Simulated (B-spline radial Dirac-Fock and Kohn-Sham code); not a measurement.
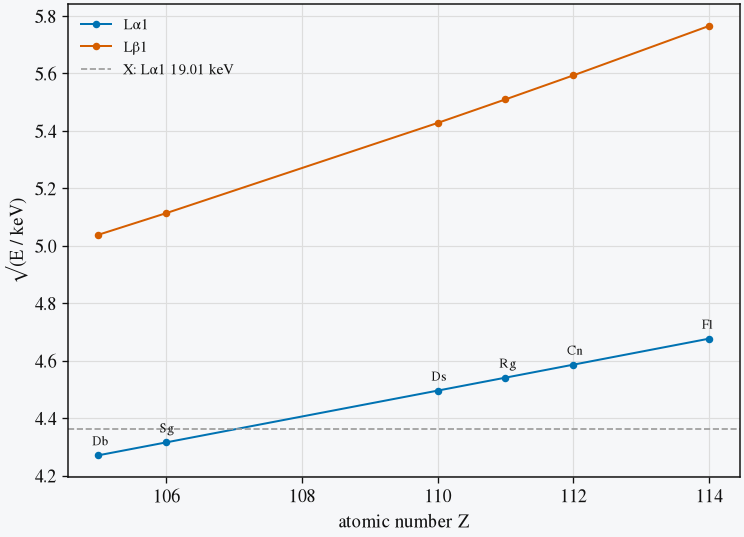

A Moseley plot: square roots of X-ray line energies of free neutral atoms against atomic number. Computed with a B-spline radial atomic code: Dirac–Fock ΔSCF (average of configuration, Fermi nucleus, Breit and QED terms, no correlation).

The dashed line marks the Lα1 energy of an element X that is left out of the plot. Which element is it?

Answer. Bohrium, Z = 107: Lα1 = 19.01 keV falls between Sg (18.62 keV) and Ds (20.21 keV), and √E is nearly linear in Z.
